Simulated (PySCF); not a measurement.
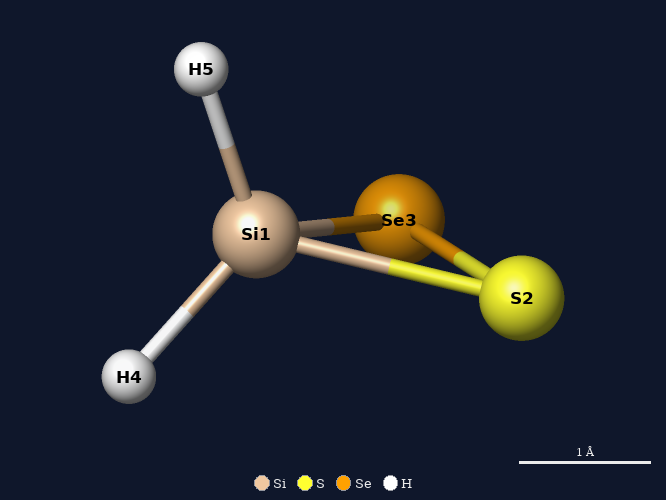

Atoms carry their numbers in the input. The geometry was computed by an optimisation with PBE0-D4/def2-TZVP. No frequency run is at hand to confirm it as a minimum.

List the bonds and their lengths.

| bond | length (Å) | order |
| --- | --- | --- |
| Si1–S2 | 2.097 | single |
| Si1–Se3 | 2.236 | single |
| Si1–H4 | 1.478 | single |
| Si1–H5 | 1.478 | single |
| S2–Se3 | 2.292 | single |

Timing: the PBE0-D4/def2-TZVP relaxation behind this (5 atoms in its input) took 57 s of wall time on 2 threads of AMD EPYC 9B45. The host was shared, so the time is rough.
